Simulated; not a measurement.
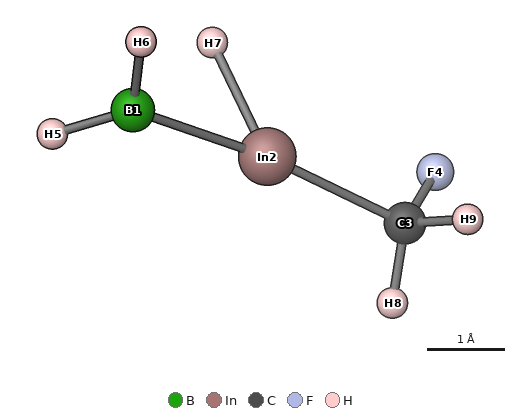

The starting structure (ball-and-stick view, seen at a tilt; atoms are numbered from 1 in the order of the input). Sticks mark near contacts.

## Molecular dynamics of CH5BFIn (part 1 of 4)

The run: molecular dynamics of CH5BFIn. Method and program: RKS B3LYP-D4/def2-mTZVP.

It belongs to a series of runs on one base structure; here: dynamics from the highest image of the converged band. Figures and captions count atoms from 1; the log counts them from 0 in places.

The input
```yaml
crystal:
  periodic: [false, false, false]
  atoms:
    - { symbol: B, position_ang: [-0.763792, 1.909226, -1.132066] }
    - { symbol: In, position_ang: [-0.120293, 0.149509, -0.057266] }
    - { symbol: C, position_ang: [0.215946, -1.611392, 1.190074] }
    - { symbol: F, position_ang: [1.452228, -2.212928, 0.913934] }
    - { symbol: H, position_ang: [-1.175111, 1.763315, -2.236374] }
    - { symbol: H, position_ang: [-0.372228, 2.963743, -0.751673] }
    - { symbol: H, position_ang: [1.215251, 0.682567, -1.211932] }
    - { symbol: H, position_ang: [-0.565951, -2.354391, 1.021631] }
    - { symbol: H, position_ang: [0.20255, -1.336048, 2.246669] }
basis:
  gaussian: { orbitals: def2-mTZVP }
hamiltonian:
  xc: b3lyp
  dispersion: d4
md:
  timestep: 0.5
  n_steps: 200
  ensemble: nve
  temperature: 100.0
  initial_velocities: maxwell_boltzmann
  seed: 4198
```

Machine: 2 threads of Intel Xeon (Granite Rapids), 16 GiB of memory available, shared host.

Run as:
```bash
dft run input.yaml --threads 2 --pin off --max-ram 3072MiB --backend cpu --events-out ev --progress --plain --runs-dir out
```

What the program printed
```
Engine: dft, x86_64-unknown-linux-gnu
Functional definition: B3LYP
  parameter a0 = 0.2
  parameter ax = 0.72
  parameter ac = 0.81
  exchange = (1 - a0 - ax)*slater_x + ax*b88_x + a0*exact_x
  correlation = (1 - ac)*vwn_rpa_c + ac*lyp_c
1193 factors; integrals over basis functions are off by at most 5.4e-4 eV
mean field evaluation 1: about -9680.7053 eV, gradient 4.8e1 eV
mean field evaluation 2: about -9678.7740 eV, gradient 5.6e1 eV
mean field evaluation 4: about -9686.5644 eV, gradient 3.4e0 eV
mean field evaluation 8: about -9686.6382 eV, gradient 1.4e-1 eV
mean field evaluation 16: about -9686.6382 eV, gradient 3.5e-5 eV
mean field -9686.63823581 eV, -355.9773893270 hartree, gradient 3.5e-5 eV, S^2 0.000000; 0 other end points of the search recorded, 0 dependent functions left out
the calculation of the forces begins
reference -9686.63854037 eV, -355.9774005191 hartree; 23, 23 occupied and 85, 85 virtual orbitals, 1193 factors
md step     0: t =     0.00 fs  T =   100.0 K  F+E_penalty+E_count = -9686.86140129 eV  E_kin = 0.090482 eV  conserved = -9686.77091929 eV  (27 SCF iters)
these checks for a lower state are left out or cut short: starts, cluster_reference, orbital_swaps, neighbouring_geometries, increment
1193 factors; integrals over basis functions are off by at most 5.3e-4 eV
mean field -9686.63651912 eV, -355.9773262397 hartree, gradient 1.1e-5 eV, S^2 0.000000; 0 other end points of the search recorded, 0 dependent functions left out
the calculation of the forces begins
reference -9686.63682361 eV, -355.9773374295 hartree; 23, 23 occupied and 85, 85 virtual orbitals, 1193 factors
md step     1: t =     0.50 fs  T =    98.2 K  F+E_penalty+E_count = -9686.85972170 eV  E_kin = 0.088820 eV  conserved = -9686.77090164 eV  (25 SCF iters)
[... from here on the SCF iterations and repeated set-up lines of each step are left out, up to the last step ...]
md step     2: t =     1.00 fs  T =    93.0 K  F+E_penalty+E_count = -9686.85497305 eV  E_kin = 0.084121 eV  conserved = -9686.77085184 eV  (25 SCF iters)
md step     3: t =     1.50 fs  T =    85.3 K  F+E_penalty+E_count = -9686.84793849 eV  E_kin = 0.077157 eV  conserved = -9686.77078166 eV  (25 SCF iters)
md step     4: t =     2.00 fs  T =    76.3 K  F+E_penalty+E_count = -9686.83971946 eV  E_kin = 0.069011 eV  conserved = -9686.77070857 eV  (25 SCF iters)
md step     5: t =     2.50 fs  T =    67.2 K  F+E_penalty+E_count = -9686.83146362 eV  E_kin = 0.060814 eV  conserved = -9686.77065010 eV  (24 SCF iters)
md step     6: t =     3.00 fs  T =    59.1 K  F+E_penalty+E_count = -9686.82409281 eV  E_kin = 0.053475 eV  conserved = -9686.77061774 eV  (25 SCF iters)
md step     7: t =     3.50 fs  T =    52.5 K  F+E_penalty+E_count = -9686.81812363 eV  E_kin = 0.047510 eV  conserved = -9686.77061328 eV  (25 SCF iters)
md step     8: t =     4.00 fs  T =    47.5 K  F+E_penalty+E_count = -9686.81363722 eV  E_kin = 0.043008 eV  conserved = -9686.77062926 eV  (25 SCF iters)
md step     9: t =     4.50 fs  T =    43.9 K  F+E_penalty+E_count = -9686.81039276 eV  E_kin = 0.039740 eV  conserved = -9686.77065279 eV  (24 SCF iters)
md step    10: t =     5.00 fs  T =    41.3 K  F+E_penalty+E_count = -9686.80802485 eV  E_kin = 0.037354 eV  conserved = -9686.77067126 eV  (24 SCF iters)
md step    11: t =     5.50 fs  T =    39.3 K  F+E_penalty+E_count = -9686.80624014 eV  E_kin = 0.035563 eV  conserved = -9686.77067665 eV  (25 SCF iters)
md step    12: t =     6.00 fs  T =    37.9 K  F+E_penalty+E_count = -9686.80494460 eV  E_kin = 0.034277 eV  conserved = -9686.77066754 eV  (25 SCF iters)
md step    13: t =     6.50 fs  T =    37.2 K  F+E_penalty+E_count = -9686.80426956 eV  E_kin = 0.033621 eV  conserved = -9686.77064844 eV  (25 SCF iters)
md step    14: t =     7.00 fs  T =    37.4 K  F+E_penalty+E_count = -9686.80450451 eV  E_kin = 0.033877 eV  conserved = -9686.77062739 eV  (25 SCF iters)
md step    15: t =     7.50 fs  T =    39.1 K  F+E_penalty+E_count = -9686.80597179 eV  E_kin = 0.035359 eV  conserved = -9686.77061325 eV  (25 SCF iters)
md step    16: t =     8.00 fs  T =    42.3 K  F+E_penalty+E_count = -9686.80888710 eV  E_kin = 0.038274 eV  conserved = -9686.77061320 eV  (25 SCF iters)
md step    17: t =     8.50 fs  T =    47.1 K  F+E_penalty+E_count = -9686.81324595 eV  E_kin = 0.042615 eV  conserved = -9686.77063091 eV  (25 SCF iters)
md step    18: t =     9.00 fs  T =    53.2 K  F+E_penalty+E_count = -9686.81876468 eV  E_kin = 0.048099 eV  conserved = -9686.77066570 eV  (25 SCF iters)
md step    19: t =     9.50 fs  T =    59.9 K  F+E_penalty+E_count = -9686.82489028 eV  E_kin = 0.054178 eV  conserved = -9686.77071265 eV  (25 SCF iters)
md step    20: t =    10.00 fs  T =    66.4 K  F+E_penalty+E_count = -9686.83087837 eV  E_kin = 0.060115 eV  conserved = -9686.77076347 eV  (25 SCF iters)
md step    21: t =    10.50 fs  T =    72.0 K  F+E_penalty+E_count = -9686.83592434 eV  E_kin = 0.065116 eV  conserved = -9686.77080827 eV  (28 SCF iters)
md step    22: t =    11.00 fs  T =    75.7 K  F+E_penalty+E_count = -9686.83931936 eV  E_kin = 0.068481 eV  conserved = -9686.77083804 eV  (25 SCF iters)
md step    23: t =    11.50 fs  T =    77.1 K  F+E_penalty+E_count = -9686.84059262 eV  E_kin = 0.069746 eV  conserved = -9686.77084703 eV  (25 SCF iters)
md step    24: t =    12.00 fs  T =    76.0 K  F+E_penalty+E_count = -9686.83960099 eV  E_kin = 0.068766 eV  conserved = -9686.77083456 eV  (25 SCF iters)
md step    25: t =    12.50 fs  T =    72.6 K  F+E_penalty+E_count = -9686.83653915 eV  E_kin = 0.065734 eV  conserved = -9686.77080524 eV  (25 SCF iters)
md step    26: t =    13.00 fs  T =    67.5 K  F+E_penalty+E_count = -9686.83186848 eV  E_kin = 0.061101 eV  conserved = -9686.77076706 eV  (24 SCF iters)
md step    27: t =    13.50 fs  T =    61.3 K  F+E_penalty+E_count = -9686.82619304 eV  E_kin = 0.055465 eV  conserved = -9686.77072837 eV  (25 SCF iters)
md step    28: t =    14.00 fs  T =    54.6 K  F+E_penalty+E_count = -9686.82012935 eV  E_kin = 0.049434 eV  conserved = -9686.77069518 eV  (25 SCF iters)
md step    29: t =    14.50 fs  T =    48.1 K  F+E_penalty+E_count = -9686.81421226 eV  E_kin = 0.043543 eV  conserved = -9686.77066952 eV  (24 SCF iters)
md step    30: t =    15.00 fs  T =    42.2 K  F+E_penalty+E_count = -9686.80885738 eV  E_kin = 0.038207 eV  conserved = -9686.77065076 eV  (25 SCF iters)
md step    31: t =    15.50 fs  T =    37.3 K  F+E_penalty+E_count = -9686.80436800 eV  E_kin = 0.033731 eV  conserved = -9686.77063715 eV  (25 SCF iters)
md step    32: t =    16.00 fs  T =    33.5 K  F+E_penalty+E_count = -9686.80096193 eV  E_kin = 0.030335 eV  conserved = -9686.77062725 eV  (25 SCF iters)
md step    33: t =    16.50 fs  T =    31.1 K  F+E_penalty+E_count = -9686.79879476 eV  E_kin = 0.028174 eV  conserved = -9686.77062054 eV  (25 SCF iters)
md step    34: t =    17.00 fs  T =    30.2 K  F+E_penalty+E_count = -9686.79796956 eV  E_kin = 0.027352 eV  conserved = -9686.77061725 eV  (25 SCF iters)
md step    35: t =    17.50 fs  T =    30.9 K  F+E_penalty+E_count = -9686.79853414 eV  E_kin = 0.027916 eV  conserved = -9686.77061804 eV  (25 SCF iters)
md step    36: t =    18.00 fs  T =    33.0 K  F+E_penalty+E_count = -9686.80047082 eV  E_kin = 0.029847 eV  conserved = -9686.77062373 eV  (25 SCF iters)
md step    37: t =    18.50 fs  T =    36.5 K  F+E_penalty+E_count = -9686.80368335 eV  E_kin = 0.033048 eV  conserved = -9686.77063509 eV  (25 SCF iters)
md step    38: t =    19.00 fs  T =    41.3 K  F+E_penalty+E_count = -9686.80798461 eV  E_kin = 0.037332 eV  conserved = -9686.77065250 eV  (25 SCF iters)
md step    39: t =    19.50 fs  T =    46.9 K  F+E_penalty+E_count = -9686.81309103 eV  E_kin = 0.042416 eV  conserved = -9686.77067548 eV  (25 SCF iters)
md step    40: t =    20.00 fs  T =    53.0 K  F+E_penalty+E_count = -9686.81863153 eV  E_kin = 0.047929 eV  conserved = -9686.77070223 eV  (25 SCF iters)
md step    41: t =    20.50 fs  T =    59.1 K  F+E_penalty+E_count = -9686.82417829 eV  E_kin = 0.053449 eV  conserved = -9686.77072932 eV  (25 SCF iters)
md step    42: t =    21.00 fs  T =    64.7 K  F+E_penalty+E_count = -9686.82930107 eV  E_kin = 0.058549 eV  conserved = -9686.77075231 eV  (25 SCF iters)
md step    43: t =    21.50 fs  T =    69.5 K  F+E_penalty+E_count = -9686.83363613 eV  E_kin = 0.062869 eV  conserved = -9686.77076699 eV  (26 SCF iters)
md step    44: t =    22.00 fs  T =    73.1 K  F+E_penalty+E_count = -9686.83695050 eV  E_kin = 0.066179 eV  conserved = -9686.77077122 eV  (28 SCF iters)
md step    45: t =    22.50 fs  T =    75.6 K  F+E_penalty+E_count = -9686.83917549 eV  E_kin = 0.068410 eV  conserved = -9686.77076586 eV  (25 SCF iters)
md step    46: t =    23.00 fs  T =    77.0 K  F+E_penalty+E_count = -9686.84039136 eV  E_kin = 0.069636 eV  conserved = -9686.77075511 eV  (26 SCF iters)
md step    47: t =    23.50 fs  T =    77.4 K  F+E_penalty+E_count = -9686.84076135 eV  E_kin = 0.070016 eV  conserved = -9686.77074506 eV  (25 SCF iters)
md step    48: t =    24.00 fs  T =    77.0 K  F+E_penalty+E_count = -9686.84043919 eV  E_kin = 0.069698 eV  conserved = -9686.77074071 eV  (25 SCF iters)
md step    49: t =    24.50 fs  T =    76.0 K  F+E_penalty+E_count = -9686.83949348 eV  E_kin = 0.068750 eV  conserved = -9686.77074330 eV  (25 SCF iters)
md step    50: t =    25.00 fs  T =    74.2 K  F+E_penalty+E_count = -9686.83788996 eV  E_kin = 0.067141 eV  conserved = -9686.77074923 eV  (25 SCF iters)
md step    51: t =    25.50 fs  T =    71.6 K  F+E_penalty+E_count = -9686.83554735 eV  E_kin = 0.064796 eV  conserved = -9686.77075140 eV  (25 SCF iters)
md step    52: t =    26.00 fs  T =    68.2 K  F+E_penalty+E_count = -9686.83244481 eV  E_kin = 0.061702 eV  conserved = -9686.77074285 eV  (25 SCF iters)
md step    53: t =    26.50 fs  T =    64.1 K  F+E_penalty+E_count = -9686.82872879 eV  E_kin = 0.058009 eV  conserved = -9686.77072004 eV  (25 SCF iters)
md step    54: t =    27.00 fs  T =    59.8 K  F+E_penalty+E_count = -9686.82476605 eV  E_kin = 0.054081 eV  conserved = -9686.77068504 eV  (26 SCF iters)
md step    55: t =    27.50 fs  T =    55.8 K  F+E_penalty+E_count = -9686.82111129 eV  E_kin = 0.050466 eV  conserved = -9686.77064503 eV  (25 SCF iters)
md step    56: t =    28.00 fs  T =    52.8 K  F+E_penalty+E_count = -9686.81839615 eV  E_kin = 0.047786 eV  conserved = -9686.77060977 eV  (25 SCF iters)
md step    57: t =    28.50 fs  T =    51.5 K  F+E_penalty+E_count = -9686.81717778 eV  E_kin = 0.046590 eV  conserved = -9686.77058824 eV  (25 SCF iters)
md step    58: t =    29.00 fs  T =    52.2 K  F+E_penalty+E_count = -9686.81779817 eV  E_kin = 0.047212 eV  conserved = -9686.77058592 eV  (25 SCF iters)
md step    59: t =    29.50 fs  T =    54.9 K  F+E_penalty+E_count = -9686.82029681 eV  E_kin = 0.049693 eV  conserved = -9686.77060353 eV  (25 SCF iters)
md step    60: t =    30.00 fs  T =    59.4 K  F+E_penalty+E_count = -9686.82439761 eV  E_kin = 0.053760 eV  conserved = -9686.77063737 eV  (26 SCF iters)
md step    61: t =    30.50 fs  T =    65.1 K  F+E_penalty+E_count = -9686.82956588 eV  E_kin = 0.058885 eV  conserved = -9686.77068051 eV  (26 SCF iters)
md step    62: t =    31.00 fs  T =    71.2 K  F+E_penalty+E_count = -9686.83511561 eV  E_kin = 0.064391 eV  conserved = -9686.77072482 eV  (26 SCF iters)
md step    63: t =    31.50 fs  T =    76.9 K  F+E_penalty+E_count = -9686.84033963 eV  E_kin = 0.069577 eV  conserved = -9686.77076226 eV  (25 SCF iters)
md step    64: t =    32.00 fs  T =    81.6 K  F+E_penalty+E_count = -9686.84463880 eV  E_kin = 0.073853 eV  conserved = -9686.77078616 eV  (25 SCF iters)
md step    65: t =    32.50 fs  T =    84.9 K  F+E_penalty+E_count = -9686.84762895 eV  E_kin = 0.076837 eV  conserved = -9686.77079239 eV  (25 SCF iters)
md step    66: t =    33.00 fs  T =    86.7 K  F+E_penalty+E_count = -9686.84920679 eV  E_kin = 0.078426 eV  conserved = -9686.77078033 eV  (25 SCF iters)
md step    67: t =    33.50 fs  T =    87.1 K  F+E_penalty+E_count = -9686.84955812 eV  E_kin = 0.078804 eV  conserved = -9686.77075370 eV  (28 SCF iters)
md step    68: t =    34.00 fs  T =    86.6 K  F+E_penalty+E_count = -9686.84909807 eV  E_kin = 0.078378 eV  conserved = -9686.77072031 eV  (24 SCF iters)
md step    69: t =    34.50 fs  T =    85.8 K  F+E_penalty+E_count = -9686.84834897 eV  E_kin = 0.077659 eV  conserved = -9686.77068977 eV  (26 SCF iters)
md step    70: t =    35.00 fs  T =    85.2 K  F+E_penalty+E_count = -9686.84778709 eV  E_kin = 0.077116 eV  conserved = -9686.77067107 eV  (26 SCF iters)
md step    71: t =    35.50 fs  T =    85.1 K  F+E_penalty+E_count = -9686.84770459 eV  E_kin = 0.077036 eV  conserved = -9686.77066882 eV  (26 SCF iters)
md step    72: t =    36.00 fs  T =    85.6 K  F+E_penalty+E_count = -9686.84813886 eV  E_kin = 0.077457 eV  conserved = -9686.77068145 eV  (26 SCF iters)
md step    73: t =    36.50 fs  T =    86.4 K  F+E_penalty+E_count = -9686.84889706 eV  E_kin = 0.078195 eV  conserved = -9686.77070177 eV  (26 SCF iters)
md step    74: t =    37.00 fs  T =    87.3 K  F+E_penalty+E_count = -9686.84966644 eV  E_kin = 0.078946 eV  conserved = -9686.77071997 eV  (26 SCF iters)
md step    75: t =    37.50 fs  T =    87.8 K  F+E_penalty+E_count = -9686.85016643 eV  E_kin = 0.079439 eV  conserved = -9686.77072734 eV  (25 SCF iters)
md step    76: t =    38.00 fs  T =    87.9 K  F+E_penalty+E_count = -9686.85028512 eV  E_kin = 0.079566 eV  conserved = -9686.77071921 eV  (25 SCF iters)
md step    77: t =    38.50 fs  T =    87.8 K  F+E_penalty+E_count = -9686.85015281 eV  E_kin = 0.079456 eV  conserved = -9686.77069637 eV  (25 SCF iters)
md step    78: t =    39.00 fs  T =    87.8 K  F+E_penalty+E_count = -9686.85013051 eV  E_kin = 0.079466 eV  conserved = -9686.77066460 eV  (26 SCF iters)
md step    79: t =    39.50 fs  T =    88.5 K  F+E_penalty+E_count = -9686.85071945 eV  E_kin = 0.080086 eV  conserved = -9686.77063298 eV  (26 SCF iters)
md step    80: t =    40.00 fs  T =    90.4 K  F+E_penalty+E_count = -9686.85241874 eV  E_kin = 0.081807 eV  conserved = -9686.77061125 eV  (26 SCF iters)
md step    81: t =    40.50 fs  T =    93.9 K  F+E_penalty+E_count = -9686.85557146 eV  E_kin = 0.084964 eV  conserved = -9686.77060725 eV  (26 SCF iters)
md step    82: t =    41.00 fs  T =    99.0 K  F+E_penalty+E_count = -9686.86024157 eV  E_kin = 0.089617 eV  conserved = -9686.77062458 eV  (25 SCF iters)
md step    83: t =    41.50 fs  T =   105.5 K  F+E_penalty+E_count = -9686.86615740 eV  E_kin = 0.095496 eV  conserved = -9686.77066135 eV  (26 SCF iters)
md step    84: t =    42.00 fs  T =   112.8 K  F+E_penalty+E_count = -9686.87274108 eV  E_kin = 0.102031 eV  conserved = -9686.77071056 eV  (26 SCF iters)
md step    85: t =    42.50 fs  T =   119.9 K  F+E_penalty+E_count = -9686.87921948 eV  E_kin = 0.108458 eV  conserved = -9686.77076159 eV  (25 SCF iters)
md step    86: t =    43.00 fs  T =   126.0 K  F+E_penalty+E_count = -9686.88479058 eV  E_kin = 0.113987 eV  conserved = -9686.77080311 eV  (25 SCF iters)
md step    87: t =    43.50 fs  T =   130.4 K  F+E_penalty+E_count = -9686.88880122 eV  E_kin = 0.117975 eV  conserved = -9686.77082609 eV  (25 SCF iters)
md step    88: t =    44.00 fs  T =   132.7 K  F+E_penalty+E_count = -9686.89088857 eV  E_kin = 0.120062 eV  conserved = -9686.77082630 eV  (26 SCF iters)
md step    89: t =    44.50 fs  T =   132.9 K  F+E_penalty+E_count = -9686.89104665 eV  E_kin = 0.120241 eV  conserved = -9686.77080541 eV  (27 SCF iters)
md step    90: t =    45.00 fs  T =   131.3 K  F+E_penalty+E_count = -9686.88960087 eV  E_kin = 0.118831 eV  conserved = -9686.77077035 eV  (26 SCF iters)
md step    91: t =    45.50 fs  T =   128.6 K  F+E_penalty+E_count = -9686.88710106 eV  E_kin = 0.116370 eV  conserved = -9686.77073091 eV  (26 SCF iters)
md step    92: t =    46.00 fs  T =   125.4 K  F+E_penalty+E_count = -9686.88416969 eV  E_kin = 0.113473 eV  conserved = -9686.77069650 eV  (26 SCF iters)
md step    93: t =    46.50 fs  T =   122.3 K  F+E_penalty+E_count = -9686.88135513 eV  E_kin = 0.110682 eV  conserved = -9686.77067314 eV  (25 SCF iters)
md step    94: t =    47.00 fs  T =   119.8 K  F+E_penalty+E_count = -9686.87903505 eV  E_kin = 0.108373 eV  conserved = -9686.77066235 eV  (26 SCF iters)
md step    95: t =    47.50 fs  T =   118.0 K  F+E_penalty+E_count = -9686.87739050 eV  E_kin = 0.106729 eV  conserved = -9686.77066137 eV  (26 SCF iters)
md step    96: t =    48.00 fs  T =   116.9 K  F+E_penalty+E_count = -9686.87644484 eV  E_kin = 0.105779 eV  conserved = -9686.77066580 eV  (26 SCF iters)
md step    97: t =    48.50 fs  T =   116.6 K  F+E_penalty+E_count = -9686.87613544 eV  E_kin = 0.105465 eV  conserved = -9686.77067075 eV  (26 SCF iters)
md step    98: t =    49.00 fs  T =   116.8 K  F+E_penalty+E_count = -9686.87638794 eV  E_kin = 0.105715 eV  conserved = -9686.77067320 eV  (26 SCF iters)
md step    99: t =    49.50 fs  T =   117.7 K  F+E_penalty+E_count = -9686.87716511 eV  E_kin = 0.106493 eV  conserved = -9686.77067222 eV  (26 SCF iters)
md step   100: t =    50.00 fs  T =   119.2 K  F+E_penalty+E_count = -9686.87848302 eV  E_kin = 0.107814 eV  conserved = -9686.77066876 eV  (26 SCF iters)
md step   101: t =    50.50 fs  T =   121.3 K  F+E_penalty+E_count = -9686.88039728 eV  E_kin = 0.109732 eV  conserved = -9686.77066492 eV  (26 SCF iters)
md step   102: t =    51.00 fs  T =   124.1 K  F+E_penalty+E_count = -9686.88296927 eV  E_kin = 0.112306 eV  conserved = -9686.77066343 eV  (26 SCF iters)
md step   103: t =    51.50 fs  T =   127.7 K  F+E_penalty+E_count = -9686.88622184 eV  E_kin = 0.115555 eV  conserved = -9686.77066728 eV  (26 SCF iters)
md step   104: t =    52.00 fs  T =   132.0 K  F+E_penalty+E_count = -9686.89009301 eV  E_kin = 0.119415 eV  conserved = -9686.77067848 eV  (26 SCF iters)
md step   105: t =    52.50 fs  T =   136.7 K  F+E_penalty+E_count = -9686.89439983 eV  E_kin = 0.123701 eV  conserved = -9686.77069836 eV  (26 SCF iters)
md step   106: t =    53.00 fs  T =   141.6 K  F+E_penalty+E_count = -9686.89882147 eV  E_kin = 0.128096 eV  conserved = -9686.77072587 eV  (25 SCF iters)
md step   107: t =    53.50 fs  T =   146.1 K  F+E_penalty+E_count = -9686.90291750 eV  E_kin = 0.132160 eV  conserved = -9686.77075736 eV  (24 SCF iters)
md step   108: t =    54.00 fs  T =   149.6 K  F+E_penalty+E_count = -9686.90618695 eV  E_kin = 0.135400 eV  conserved = -9686.77078690 eV  (25 SCF iters, 3 dispersion substeps)
md step   109: t =    54.50 fs  T =   151.8 K  F+E_penalty+E_count = -9686.90816207 eV  E_kin = 0.137354 eV  conserved = -9686.77080761 eV  (25 SCF iters, 3 dispersion substeps)
```

The B3LYP-D4/def2-mTZVP dynamics run behind this (9 atoms in its input) took 5.4 min of wall time on 2 threads of Intel Xeon 6975P-C (Granite Rapids). The machine was shared, so the time is rough. The program was a development build.
